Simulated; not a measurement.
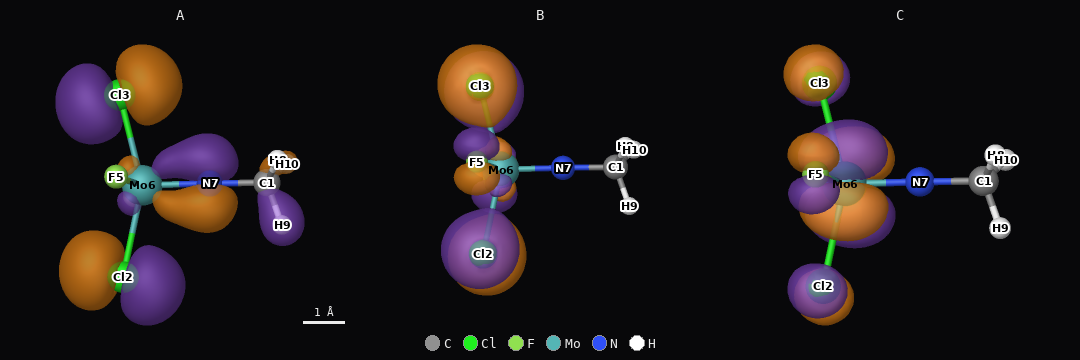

Figure 1: CH$_{3}$Cl$_{2}$F$_{2}$MoN (SMILES C[N]=[Mo]([F])([F])([Cl])[Cl]). Three frontier orbitals at ±0.1 Å⁻³ᐟ² (orange and purple are the two phases), in no order.

Geometry: PBE0-D4/def2-SVP; core potentials replace the inner electrons of Mo.

Method: isolated molecule in a Gaussian basis; Kohn-Sham density functional theory, functional PBE0.

The calculation's input:

```
basis:
  gaussian:
    orbitals: def2-SVPD
crystal:
  periodic: [false, false, false]
  atoms:
    - {symbol: C, position_ang: [0.205864, -1.741923, 0.149377]}
    - {symbol: Cl, position_ang: [-1.920253, 1.720701, 1.284130]}
    - {symbol: Cl, position_ang: [1.527970, 1.909357, -1.598544]}
    - {symbol: F, position_ang: [-1.323759, 1.467123, -1.528037]}
    - {symbol: F, position_ang: [0.955204, 1.962830, 1.230418]}
    - {symbol: Mo, position_ang: [-0.134223, 1.305475, -0.116548]}
    - {symbol: "N", position_ang: [0.058710, -0.346611, 0.020844]}
    - {symbol: H, position_ang: [1.177349, -1.978136, 0.612416]}
    - {symbol: H, position_ang: [-0.603407, -2.130362, 0.790370]}
    - {symbol: H, position_ang: [0.139547, -2.219654, -0.841324]}
output:
  forces: true
  orbitals: {seedname: orbitals}
hamiltonian:
  xc: {name: PBE0}
```

Launched as:

```sh
dft run input.yaml --threads 2 --pin off --max-ram 6090MiB --events-out events.jsonl --progress --plain --runs-dir runs
```

Question: Order the three orbitals by energy and name them.

Answer: B is the HOMO−1 (−9.24 eV). It lies mainly on Cl3 (about 40 %), Cl2 (about 35 %), F4 (about 10 %) and F5 (about 10 %); largely a combination of lone pairs on Cl3, Cl2, F4 and F5. A is the HOMO (−8.91 eV). It lies mainly on Cl3 (about 35 %), Cl2 (about 35 %), N7 (about 20 %) and Mo6 (about 5 %); largely a combination of lone pairs on Cl3, Cl2 and N7. C is the LUMO (−4.48 eV). By Hirshfeld shares it lies mainly on Mo6 (about 65 %), Cl3 (about 10 %), Cl2 (about 10 %), F4 (about 10 %) and F5 (about 10 %).

Question: What is the HOMO–LUMO gap?

Answer: 4.43 eV between the orbital energies.

Run time: the run behind this (10 atoms in its input) took 9.6 s on 2 threads of Arm Neoverse V2. The host was shared, so the time is rough. The program was a development build.
